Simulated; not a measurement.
# MoS2: the cell at several levels of theory, part 3 of 3

The system is a MoS2 bilayer, stacking AA, a generated structure that needn't be the ground state.

Plane waves. Earlier steps stand in the parts before.

### Step 4. Relaxing with PBE-D4

Contents of input.yaml:

```yaml
crystal:
  lattice:
    - [3.1518377447, 0.0, 0.0]
    - [-1.5759188724, 2.7295715555, 0.0]
    - [0.0, 0.0, 43.3800358432]
  atoms:
    - { symbol: Mo, position: [0.3333333333, 0.6666666667, 0.2460257954] }
    - { symbol: S, position: [0.6666666667, 0.3333333333, 0.2821303038] }
    - { symbol: S, position: [0.6666666667, 0.3333333333, 0.2098814964] }
    - { symbol: Mo, position: [0.3333333333, 0.6666666667, 0.399432408] }
    - { symbol: S, position: [0.6666666667, 0.3333333333, 0.435576707] }
    - { symbol: S, position: [0.6666666667, 0.3333333333, 0.3633278997] }
  periodic: [true, true, false]
kpoints:
  mp_grid: { grid: [12, 12, 1] }
hamiltonian:
  xc: pbe
  dispersion: d4
scf:
  occupations: { method: fermi_dirac, width: 0.02 }
relax:
  f_tol: 0.005
  cell: {}
```

On the command line:

```console
dft run input.yaml --threads 4 --pin off --max-ram 5529MiB --backend cpu --events-out ev --progress --plain --runs-dir out
```

The program printed:

```text
Warning: RAYON_NUM_THREADS=4 ignored (pool sized by the plan → 4); use --threads N
Engine: dft, x86_64-unknown-linux-gnu
Pseudopotentials: kind: paw
Pseudopotential: Mo, paw, valence charge 14, recommended cutoff 420 eV (normal), Mo.paw
Pseudopotential: S, paw, valence charge 6, recommended cutoff 420 eV (normal), S.paw
Functional definition: PBE
  parameter kappa = 0.804
  parameter beta = 0.06672455060314922
  exchange = pbe_x(kappa = kappa, mu = beta*pi^2/3)
  correlation = pbe_c(beta = beta)
Crystal: 6 atoms, lattice volume = 373.206 Å³
Basis set: ecut = 420 eV, 7237 PW (Γ), exchange–correlation on 48×48×600 points (8 copies of the dense FFT grid, shifted against one another)
Bands: 32, of which v1, the nominal top of the filled ones, is band 26 counted from 1 (25 counted from 0)
Symmetry: 12 space group operations
Space group: P-6m2 (ITA 187), of the structure as read, at distance tolerance 7.2e-5 Å
k-points: 19 of 144 (time reversal used)
Non-local potential: Mo, projectors of the file, l = 0: 3, l = 1: 2, l = 2: 2, l = 3: 1
Non-local potential: S, projectors of the file, l = 0: 2, l = 1: 2, l = 2: 2
PAW form: soft (Blöchl's): semilocal exchange-correlation on the pseudo side does not see the compensation charge
PAW one-centre angular grid: Mo, 590 points (default); XC on 64 Gauss nodes
PAW one-centre angular grid: S, 110 points (default); XC on 64 Gauss nodes
Initial density: superposition of atomic densities (neutral atoms: chi_scale 0, normalization atom), corrected by the library's trained network
Initial wavefunctions: pseudopotential atomic-orbital guess
Functional: x = pbe(κ = 0.804, μ = 0.2195149727645171), c = pbe(β = 0.06672455060314922)
SCF iter   1: F=—  HF=-13527.762515 eV  |F-HF|=—  |Δ(HF+E_count)|=         —  Δρ=3.08e-3  dr2=5.28e-2  ethr=1.77e-3  ⟨swp⟩=16.4  Hψ=5068  notcnv=0
preconditioner: auto → Resta (q_TF=auto, 1.964 Å⁻¹)  ε∞=3.2  [insulator: Δε(μ)=1.516 eV  Ē_g=7.758 eV  σ=0.020 eV  W_gap=1.00  n_scr=26 (ndim 8)  ℏωp=11.5 eV  f_vac=0.689  D(μ)=0.00/eV (n_scr^D=0)  ε∞_Penn≈3.2  vacuum switching on, ρ_ref=4.4e-3 e/Å³]
SCF iter   2: F=—  HF=-13527.774236 eV  |F-HF|=—  |Δ(HF+E_count)|=   1.17e-2  Δρ=2.07e-3  dr2=5.03e-2  ethr=1.02e-4  ⟨swp⟩=4.5  Hψ=1468  notcnv=0  defer=28
SCF iter   3: F=—  HF=-13527.771352 eV  |F-HF|=—  |Δ(HF+E_count)|=   2.88e-3  Δρ=1.37e-3  dr2=2.43e-3  ethr=9.67e-5  ⟨swp⟩=2.7  Hψ=895  notcnv=0  defer=28
SCF iter   4: F=—  HF=-13527.775752 eV  |F-HF|=—  |Δ(HF+E_count)|=   4.40e-3  Δρ=4.34e-4  dr2=1.43e-3  ethr=4.67e-6  ⟨swp⟩=3.9  Hψ=1605  notcnv=0  defer=28
SCF iter   5: F=—  HF=-13527.775682 eV  |F-HF|=—  |Δ(HF+E_count)|=   7.00e-5  Δρ=1.34e-4  dr2=1.44e-4  ethr=2.75e-6  ⟨swp⟩=2.3  Hψ=825  notcnv=0  defer=28
SCF iter   6: F=—  HF=-13527.775703 eV  |F-HF|=—  |Δ(HF+E_count)|=   2.13e-5  Δρ=6.67e-5  dr2=4.51e-5  ethr=2.76e-7  ⟨swp⟩=2.9  Hψ=1207  notcnv=0  defer=28
SCF iter   7: F=—  HF=-13527.775526 eV  |F-HF|=—  |Δ(HF+E_count)|=   1.78e-4  Δρ=4.20e-5  dr2=1.94e-5  ethr=8.68e-8  ⟨swp⟩=2.2  Hψ=912  notcnv=0  defer=28
SCF iter   8: F=—  HF=-13527.775524 eV  |F-HF|=—  |Δ(HF+E_count)|=   1.23e-6  Δρ=1.16e-5  dr2=1.24e-6  ethr=3.72e-8  ⟨swp⟩=3.1  Hψ=1259  notcnv=0  defer=28
SCF iter   9: F=—  HF=-13527.775524 eV  |F-HF|=—  |Δ(HF+E_count)|=   1.19e-7  Δρ=5.13e-6  dr2=2.28e-7  ethr=2.39e-9  ⟨swp⟩=2.4  Hψ=1001  notcnv=0  defer=28
SCF iter  10: F=-13527.775524 eV  HF=-13527.775524 eV  |F-HF|=1.17e-8  |Δ(HF+E_count)|=   3.95e-8  Δρ=1.17e-6  dr2=1.29e-8  ethr=1.92e-10  ⟨swp⟩=6.9  Hψ=2970  notcnv=0
SCF 1 converged in 10 iterations: F = -13527.775524 eV  dr2 = 1.29e-8
relax step   1: F+E_penalty+E_count = -13527.77552432 eV  Δ(F+E_penalty+E_count) = +0.000e0 eV  max|allowed force component| = 2.634e-2 eV/Å  Δτ_max = 0.0000 Å  P = +0.144 N/m  Ω = 373.206 Å³  fix = [c, alpha, beta]  reactions: c +0.000 N/m  (10 SCF iters, dr2 threshold 1.00e-7 eV, accepted)
Crystal: 6 atoms, lattice volume = 374.360 Å³
Basis set: ecut = 420 eV, 7249 PW (Γ), exchange–correlation on 48×48×600 points (8 copies of the dense FFT grid, shifted against one another)
Initial density: handed on by an earlier stage of this run
Initial wavefunctions: those handed on with the density
iter 1 solved again at ethr=7.13e-5 eV; its pass at ethr=3.10e-3 eV (dr2=3.71e-2 eV) is discarded
SCF iter   1: F=—  HF=-13527.781395 eV  |F-HF|=—  |Δ(HF+E_count)|=         —  Δρ=3.68e-3  dr2=3.66e-2  ethr=7.13e-5  ⟨swp⟩=3.6  Hψ=4545  notcnv=0
preconditioner: auto → Resta (q_TF=auto, 1.963 Å⁻¹)  ε∞=3.2  [insulator: Δε(μ)=1.532 eV  Ē_g=7.767 eV  σ=0.020 eV  W_gap=1.00  n_scr=26 (ndim 8)  ℏωp=11.5 eV  f_vac=0.688  D(μ)=0.00/eV (n_scr^D=0)  ε∞_Penn≈3.2  vacuum switching on, ρ_ref=4.4e-3 e/Å³]
SCF iter   2: F=—  HF=-13527.776040 eV  |F-HF|=—  |Δ(HF+E_count)|=   5.36e-3  Δρ=1.78e-3  dr2=1.54e-2  ethr=7.04e-5  ⟨swp⟩=2.8  Hψ=889  notcnv=0  defer=6
SCF iter   3: F=—  HF=-13527.776620 eV  |F-HF|=—  |Δ(HF+E_count)|=   5.80e-4  Δρ=1.20e-3  dr2=1.94e-2  ethr=2.97e-5  ⟨swp⟩=3.9  Hψ=1358  notcnv=0  defer=6
SCF iter   4: F=—  HF=-13527.775126 eV  |F-HF|=—  |Δ(HF+E_count)|=   1.49e-3  Δρ=2.72e-4  dr2=2.00e-4  ethr=2.97e-5  ⟨swp⟩=3.5  Hψ=1094  notcnv=0  defer=4
SCF iter   5: F=—  HF=-13527.775134 eV  |F-HF|=—  |Δ(HF+E_count)|=   7.35e-6  Δρ=1.58e-4  dr2=1.98e-4  ethr=3.85e-7  ⟨swp⟩=4.0  Hψ=1597  notcnv=0  defer=2
SCF iter   6: F=—  HF=-13527.775099 eV  |F-HF|=—  |Δ(HF+E_count)|=   3.47e-5  Δρ=6.98e-5  dr2=2.28e-5  ethr=3.80e-7  ⟨swp⟩=2.6  Hψ=921  notcnv=0  defer=2
SCF iter   7: F=—  HF=-13527.774848 eV  |F-HF|=—  |Δ(HF+E_count)|=   2.51e-4  Δρ=3.90e-5  dr2=8.64e-6  ethr=4.39e-8  ⟨swp⟩=3.3  Hψ=1431  notcnv=0  defer=2
SCF iter   8: F=—  HF=-13527.774846 eV  |F-HF|=—  |Δ(HF+E_count)|=   1.92e-6  Δρ=1.61e-5  dr2=1.33e-6  ethr=1.66e-8  ⟨swp⟩=2.9  Hψ=1238  notcnv=0  defer=2
SCF iter   9: F=—  HF=-13527.774846 eV  |F-HF|=—  |Δ(HF+E_count)|=   3.87e-7  Δρ=2.77e-6  dr2=6.86e-8  ethr=2.56e-9  ⟨swp⟩=3.1  Hψ=1281  notcnv=0  defer=2
SCF iter  10: F=-13527.774846 eV  HF=-13527.774846 eV  |F-HF|=2.58e-9  |Δ(HF+E_count)|=   3.46e-9  Δρ=4.52e-7  dr2=3.36e-9  ethr=8.34e-11  ⟨swp⟩=7.4  Hψ=3077  notcnv=0
SCF 2 converged in 10 iterations: F = -13527.774846 eV  dr2 = 3.36e-9
relax step   2: F+E_penalty+E_count = -13527.77484574 eV  Δ(F+E_penalty+E_count) = +6.786e-4 eV  max|allowed force component| = 5.517e-2 eV/Å  Δτ_max = 0.0552 Å  P = -0.178 N/m  Ω = 374.360 Å³  energy of the carried Pulay correction = -3.700e-5 eV  fix = [c, alpha, beta]  (10 SCF iters, dr2 threshold 4.34e-8 eV, rejected (line search))
Crystal: 6 atoms, lattice volume = 373.660 Å³
iter 1 solved again at ethr=2.24e-5 eV; its pass at ethr=3.10e-3 eV (dr2=1.17e-2 eV) is discarded
SCF iter   1: F=—  HF=-13527.778234 eV  |F-HF|=—  |Δ(HF+E_count)|=         —  Δρ=2.11e-3  dr2=1.19e-2  ethr=2.24e-5  ⟨swp⟩=3.7  Hψ=4336  notcnv=0
preconditioner: auto → Resta (q_TF=auto, 1.964 Å⁻¹)  ε∞=3.2  [insulator: Δε(μ)=1.548 eV  Ē_g=7.769 eV  σ=0.020 eV  W_gap=1.00  n_scr=26 (ndim 8)  ℏωp=11.5 eV  f_vac=0.689  D(μ)=0.00/eV (n_scr^D=0)  ε∞_Penn≈3.2  vacuum switching on, ρ_ref=4.4e-3 e/Å³]
SCF iter   2: F=—  HF=-13527.776531 eV  |F-HF|=—  |Δ(HF+E_count)|=   1.70e-3  Δρ=1.01e-3  dr2=5.09e-3  ethr=2.24e-5  ⟨swp⟩=3.0  Hψ=1004  notcnv=0  defer=6
SCF iter   3: F=—  HF=-13527.776626 eV  |F-HF|=—  |Δ(HF+E_count)|=   9.46e-5  Δρ=7.10e-4  dr2=6.46e-3  ethr=9.79e-6  ⟨swp⟩=4.1  Hψ=1416  notcnv=0  defer=4
SCF iter   4: F=—  HF=-13527.776076 eV  |F-HF|=—  |Δ(HF+E_count)|=   5.50e-4  Δρ=1.44e-4  dr2=4.93e-5  ethr=9.79e-6  ⟨swp⟩=2.8  Hψ=859  notcnv=0  defer=6
SCF iter   5: F=—  HF=-13527.776150 eV  |F-HF|=—  |Δ(HF+E_count)|=   7.48e-5  Δρ=8.76e-5  dr2=9.84e-5  ethr=9.48e-8  ⟨swp⟩=3.7  Hψ=1535  notcnv=0  defer=1
SCF iter   6: F=—  HF=-13527.776143 eV  |F-HF|=—  |Δ(HF+E_count)|=   7.86e-6  Δρ=3.36e-5  dr2=2.20e-5  ethr=9.48e-8  ⟨swp⟩=3.1  Hψ=962  notcnv=0  defer=1
SCF iter   7: F=—  HF=-13527.776142 eV  |F-HF|=—  |Δ(HF+E_count)|=   9.31e-7  Δρ=1.56e-5  dr2=4.55e-6  ethr=4.22e-8  ⟨swp⟩=3.3  Hψ=1170  notcnv=0  defer=1
SCF iter   8: F=—  HF=-13527.775912 eV  |F-HF|=—  |Δ(HF+E_count)|=   2.30e-4  Δρ=7.60e-6  dr2=1.03e-6  ethr=8.76e-9  ⟨swp⟩=2.1  Hψ=847  notcnv=0  defer=1
SCF iter   9: F=—  HF=-13527.775912 eV  |F-HF|=—  |Δ(HF+E_count)|=   2.49e-8  Δρ=1.05e-6  dr2=1.42e-8  ethr=1.98e-9  ⟨swp⟩=3.2  Hψ=1166  notcnv=0  defer=1
SCF iter  10: F=—  HF=-13527.775912 eV  |F-HF|=—  |Δ(HF+E_count)|=  1.18e-10  Δρ=1.21e-6  dr2=2.08e-8  ethr=2.74e-11  ⟨swp⟩=3.8  Hψ=1512  notcnv=0  defer=1
SCF iter  11: F=—  HF=-13527.775912 eV  |F-HF|=—  |Δ(HF+E_count)|=   2.94e-9  Δρ=1.26e-7  dr2=3.18e-10  ethr=2.74e-11  ⟨swp⟩=3.2  Hψ=1160  notcnv=0  defer=1
SCF iter  12: F=—  HF=-13527.775912 eV  |F-HF|=—  |Δ(HF+E_count)|=  1.60e-10  Δρ=5.95e-8  dr2=6.48e-11  ethr=1.00e-12  ⟨swp⟩=3.2  Hψ=1195  notcnv=0  defer=1
SCF iter  13: F=-13527.775912 eV  HF=-13527.775912 eV  |F-HF|=2.00e-11  |Δ(HF+E_count)|=  1.13e-10  Δρ=2.81e-8  dr2=1.18e-11  ethr=1.00e-12  ⟨swp⟩=9.5  Hψ=3937  notcnv=0
SCF 3 converged in 13 iterations: F = -13527.775912 eV  dr2 = 1.18e-11
relax step   3: F+E_penalty+E_count = -13527.77591199 eV  Δ(F+E_penalty+E_count) = -3.877e-4 eV  max|allowed force component| = 2.701e-3 eV/Å  Δτ_max = 0.0231 Å  P = +0.005 N/m  Ω = 373.660 Å³  energy of the carried Pulay correction = -1.458e-5 eV  fix = [c, alpha, beta]  reactions: c +0.000 N/m  (13 SCF iters, accepted)
Initial wavefunctions: pseudopotential atomic-orbital guess (no wavefunctions were taken with the density)
iter 1 solved again at ethr=7.75e-8 eV; its pass at ethr=3.10e-3 eV (dr2=4.03e-5 eV) is discarded
SCF iter   1: F=—  HF=-13527.775942 eV  |F-HF|=—  |Δ(HF+E_count)|=         —  Δρ=1.22e-5  dr2=1.63e-8  ethr=7.75e-8  ⟨swp⟩=6.5  Hψ=8143  notcnv=0
preconditioner: auto → Resta (q_TF=auto, 1.964 Å⁻¹)  ε∞=3.2  [insulator: Δε(μ)=1.545 eV  Ē_g=7.767 eV  σ=0.020 eV  W_gap=1.00  n_scr=26 (ndim 8)  ℏωp=11.5 eV  f_vac=0.689  D(μ)=0.00/eV (n_scr^D=0)  ε∞_Penn≈3.2  vacuum switching on, ρ_ref=4.4e-3 e/Å³]
SCF iter   2: F=—  HF=-13527.775856 eV  |F-HF|=—  |Δ(HF+E_count)|=   8.64e-5  Δρ=6.15e-6  dr2=1.15e-8  ethr=3.13e-11  ⟨swp⟩=5.7  Hψ=2464  notcnv=0
SCF iter   3: F=—  HF=-13527.775901 eV  |F-HF|=—  |Δ(HF+E_count)|=   4.53e-5  Δρ=3.01e-6  dr2=6.45e-9  ethr=2.21e-11  ⟨swp⟩=3.2  Hψ=1046  notcnv=0
SCF iter   4: F=—  HF=-13527.775923 eV  |F-HF|=—  |Δ(HF+E_count)|=   2.18e-5  Δρ=7.65e-7  dr2=1.10e-10  ethr=1.24e-11  ⟨swp⟩=3.4  Hψ=1082  notcnv=0
SCF iter   5: F=—  HF=-13527.775927 eV  |F-HF|=—  |Δ(HF+E_count)|=   4.08e-6  Δρ=8.59e-8  dr2=7.11e-11  ethr=1.00e-12  ⟨swp⟩=4.1  Hψ=1442  notcnv=0
SCF iter   6: F=—  HF=-13527.775927 eV  |F-HF|=—  |Δ(HF+E_count)|=   1.73e-8  Δρ=5.49e-8  dr2=2.08e-11  ethr=1.00e-12  ⟨swp⟩=1.2  Hψ=634  notcnv=0
SCF iter   7: F=-13527.775927 eV  HF=-13527.775927 eV  |F-HF|=3.44e-9  |Δ(HF+E_count)|=   6.26e-9  Δρ=4.72e-8  dr2=1.28e-11  ethr=1.00e-12  ⟨swp⟩=10.2  Hψ=4147  notcnv=0
SCF 4 converged in 7 iterations: F = -13527.775927 eV  dr2 = 1.28e-11
relax step   4: F+E_penalty+E_count = -13527.77592709 eV  Δ(F+E_penalty+E_count) = -1.510e-5 eV  max|allowed force component| = 2.698e-3 eV/Å  Δτ_max = 0.0000 Å  P = +0.005 N/m  Ω = 373.660 Å³  fix = [c, alpha, beta]  reactions: c +0.000 N/m  stress off target by 5.15e-3 N/m on what of the cell is left free  SCF on the basis re-selected at this cell (its energy is not comparable with the rows above)  (7 SCF iters)
basis re-selected at this cell: Δ(F+E_penalty+E_count) = -1.510e-5 eV, ΔP = -0.000 N/m vs the last step (what re-selecting the basis moved, of the pressure what is left beyond the Pulay correction that the steps carried, after the strain that the cell walked since its last selection, with what the two solves' SCF thresholds leave and, on support functions, any second-order correction that the steps lacked; it is no measure of the basis error at this ecutwfc). This SCF's stress stands 5.15e-3 N/m from its target on what of the cell is left free (relax.cell.stress_2d_tol is 5.00e-2 N/m) and its largest allowed force component is 2.70e-3 eV/Å (relax.f_tol is 5.00e-3 eV/Å): within both
SCF converged after 7 iterations
Free energy (F): -13527.775927 eV
Harris-Foulkes:  -13527.775927 eV  (|F-HF|=3.44e-9)
Internal energy: -13527.775927 eV  (E = F + TS)
E sigma→0 (E₀):  -13527.775927 eV
Fermi energy:    -4.942621 eV
--- Per-component energies (eV) ---
  E_band       = -1152.121405
  E_kinetic    = 1313.064347
  E_local      = -196168.031493  (includes V_loc(G=0)·N_el)
  E_nonlocal   = 398.369883
  E_hartree    = 97210.821764
  E_xc         = -757.335676
  E_vxc        = -810.400073  (∫ρ·V_xc dr)
  E_paw        = -8803.132094  (= ΣΔE_a)
  E_vpaw       = -306.767570  (= ΣTr[D̂ρ^β])
  E_aug_tail   = 0.000078  (compensation charges beyond the density's cutoff)
  E_ewald      = 93280.665677
  E_disp       = -2.198414  (pairwise vdW)
  E_smearing   = -0.000000  (= −TS)
  E_closure    = -0.000000  (closes the sum)
  Σ components = -13527.775927   (vs F -13527.775927, Δ=0.00e0)
--- Forces (eV/Å), atoms counted from 1 ---
  atom   1  Mo     0.00000000    -0.00000000    -0.00169015
  atom   2  S     -0.00000000     0.00000000     0.00269798
  atom   3  S      0.00000000     0.00000000     0.00092834
  atom   4  Mo     0.00000000     0.00000000     0.00169015
  atom   5  S     -0.00000000     0.00000000    -0.00092834
  atom   6  S      0.00000000     0.00000000    -0.00269798
  max |Σ_I F_I| component: 5.55e-17 eV/Å
--- 2D stress c σ (N/m, compression-positive) ---
        0.005147       0.000000       0.000000
        0.000000       0.005147       0.000000
        0.000000       0.000000       0.000000
  P = ½ c Tr σ = 0.0051 N/m
--- Relaxed structure (3 steps of the walk, 2 accepted, 1 SCFs on fresh bases) ---
  F+E_penalty+E_count = -13527.77592709 eV   max|allowed force component| = 2.698e-3 eV/Å   (the final SCF, on the basis selected at the relaxed cell)
  cell:  # Å, volume = 373.6603 Å³
    - [3.153756815882436, 2.8885140400035413e-11, 0.0]
    - [-1.5768784079662332, 2.731233519898069, 0.0]
    - [0.0, 0.0, 43.3800358432]
  atoms:
    - { symbol: Mo, position: [0.33333333333333337, 0.6666666666666666, 0.24552316412308903] }
    - { symbol: S, position: [0.6666666666666667, 0.3333333333333333, 0.28159781805582784] }
    - { symbol: S, position: [0.6666666666666667, 0.3333333333333333, 0.2094214450537488] }
    - { symbol: Mo, position: [0.33333333333333337, 0.6666666666666666, 0.39993503931024427] }
    - { symbol: S, position: [0.6666666666666667, 0.3333333333333333, 0.4360367583795845] }
    - { symbol: S, position: [0.6666666666666667, 0.3333333333333333, 0.36386038537750537] }
```

It took 7.9 s on 4 threads of AMD EPYC 9R45 (Zen 5), shared host; peak memory 0.79 GiB.

Ionic steps:

```
step  energy change (meV/atom)  largest force (eV/Å)  area (Å²/atom)
   1                       0.0                0.0263           1.434
  2*                       0.1                0.0552           1.438
   3                      -0.1                0.0027           1.436
   4                      -0.1                0.0027           1.436
```

A star marks a trial step that the optimiser took back.

The table lists every geometry solved, with passes on a fresh basis, whose energies don't compare exactly with the rows above.

|  | before | after | change |
| --- | --- | --- | --- |
| a (Å) | 3.152 | 3.154 | +0.06 % |
| area (Å²/atom) | 1.434 | 1.436 | +0.12 % |
| shortest distance (Å) | 2.401 | 2.401 | -0.00 % |
| thickness (Å) | 9.791 | 9.831 | +0.040 Å |

### Step 5. All levels compared

This closing draws on all 3 parts.

```
       level  a (Å)  area (Å²/atom)  SCF geometries
  PBE-D3(BJ)  3.152           1.434               8
r2SCAN+rVV10  3.172           1.452               6
      PBE-D4  3.154           1.436               4
```

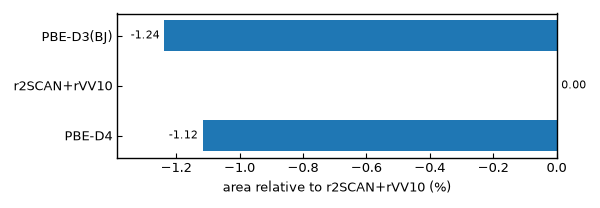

Relaxed area of each level against r2SCAN+rVV10.

What this shows: The first relaxation changed the area by -17.4 % from the start. PBE-D3(BJ) gives the smallest cell and r2SCAN+rVV10 the largest; they differ by 1.3 % in area, a mean of 0.6 % in length.
